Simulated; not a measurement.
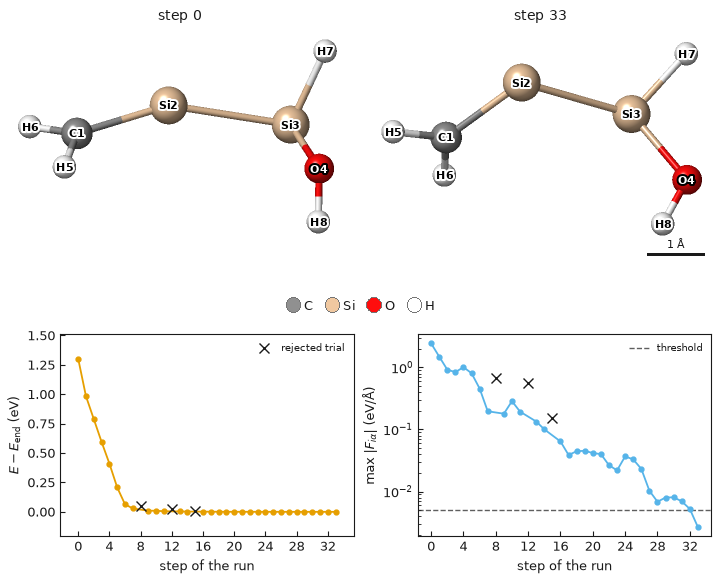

First and last geometry of a relaxation of CH4OSi2, with the history of the run. A ball-and-stick model, seen at a tilt.

The calculation used an electronic-structure code, RKS PBE0-D4/def2-TZVP. Set-up: force threshold 0.005 eV/Å; at most 200 steps.

Read the history and describe the run.

Answer. It converged. Over 30 accepted moves (33 points after the start) the energy falls by 1.302 eV. The largest force component goes from 2.4 to 0.0027 eV/Å. The line search rejected the trial steps at points 8, 12, 15 of the run, counted from 0. The atom that moves furthest after the best rigid fit is H6 (1.31 Å). Largest moves by element: H 1.31 Å, Si 1.03 Å, O 0.50 Å, C 0.19 Å. Among the contacts that change: Si3–O4 1.677 → 1.641 Å, C1–Si2 1.765 → 1.730 Å, Si2–Si3 2.261 → 2.293 Å, O4–H8 0.950 → 0.961 Å. Bond angles that change, for instance: C1–Si2–Si3 154.8° → 114.0°, Si2–Si3–O4 100.4° → 122.1°, Si2–Si3–H7 101.8° → 119.3°. Among other motions, groups turn about C1–Si2 by about 110°.

The PBE0-D4/def2-TZVP relaxation behind this (8 atoms in its input) took 2 min on 2 threads of Arm Neoverse V1. The command was `dft run in.yaml --threads 2 --pin off --events-out ev --progress --plain --max-ram 4352MiB`. The host was shared with other jobs. The program was a development build.
